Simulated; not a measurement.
System: C$_{2}$Hf$_{2}$ (quintet).

Input

```
crystal:
  periodic: [false, false, false]
  atoms:
    - {symbol: Hf, position_ang: [1.069040, 0.374992, -1.592881]}
    - {symbol: Hf, position_ang: [-1.069363, -0.385755, 1.590091]}
    - {symbol: C, position_ang: [0.602491, -0.110461, 0.378290]}
    - {symbol: C, position_ang: [-0.602167, 0.121224, -0.375499]}
basis:
  gaussian: {orbitals: def2-TZVP, initial_orbitals: start.molden}
magnetization: {spin_polarized: true, initial_magnetization: 4}
hamiltonian: {xc: pbe0, dispersion: d4}
scf: {omitted_lower_state_checks: [starts]}
output: {orbitals: {seedname: orbitals}}
```

Run with:

```sh
dft run in.yaml --threads 4 --pin off --events-out ev --progress --plain --max-ram 3916MiB
```

Geometry: B3LYP-D4/def2-TZVP; core potentials replace the inner electrons of Hf.

Theory: UKS PBE0-D4/def2-TZVP.

Q: What can the converged electron density, electron localisation function and spin density tell about the bonding?

A: C–C (1.44 Å): ρ is about 1.8 e/Å³ halfway; the ELF peaks at about 0.85 between the atoms (a covalent bond).
C–Hf (2.08 Å): ρ is about 0.79 e/Å³ halfway; the ELF peaks at about 0.80 in the valence shell of C, 0.7 Å from its nucleus, and is about 0.30 at the midpoint.
The unpaired spin (4 electrons) lies mostly on Hf1 (about 1.8), Hf2 (about 1.8), C3 (about 0.2) and C4 (about 0.2), in electrons by Hirshfeld's partition.

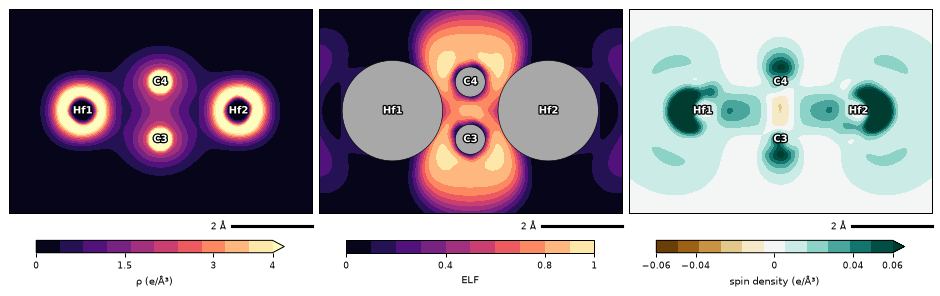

Computed electron density, electron localisation function and spin density on the molecular plane, in this order. Grey discs cover the atomic cores in the ELF map. 

The PBE0-D4/def2-TZVP single point behind this (4 atoms in its input) took 13 s of wall time on 4 threads of Arm Neoverse N1. The host was shared with other jobs. The program was a development build.
